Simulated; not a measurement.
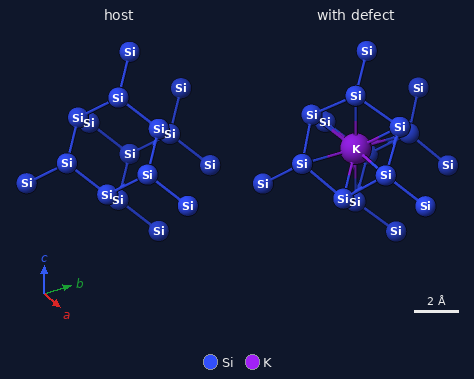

Left: perfect Si. Right: the same region with one point defect, after relaxing the atoms in a supercell of 64 sites. A ball-and-stick model of the atoms within 4.6 Å of one point, in a slice 5.0 Å thick across the line of sight, seen from a free direction.

Theory: DFT, PBEsol, PAW, plane waves. (plane-wave cutoff 420 eV; k-point mesh 1 × 1 × 1; mesh shifted by (0.25, 0.25, 0.25); no spin polarisation) Fermi-Dirac smearing of 0.01 eV. A uniform background neutralises the charged cell. The axes drawn are those of the host's conventional cell.

What kind of defect was made?

Answer. An extra potassium atom is put between the host's atoms (an interstitial).

The charge state of the cell is +1.

How does the lattice respond?

Answer. The K atom starts with 10 Si at 2.35 to 2.72 Å around its place and ends with 10 Si at 2.57 to 2.82 Å. Of the host's atoms, a silicon atom moves furthest from its site, by 0.23 Å.

Limits of the set-up: the cell is charged, on a uniform background, and energies carry no finite-size correction.

Run time: the PBEsol relaxation behind this (65 atoms in its input) needed 8 s of wall time on one NVIDIA H100 GPU, with 4 threads of AMD EPYC 7R13. The machine was shared with other jobs. The program was a development build.
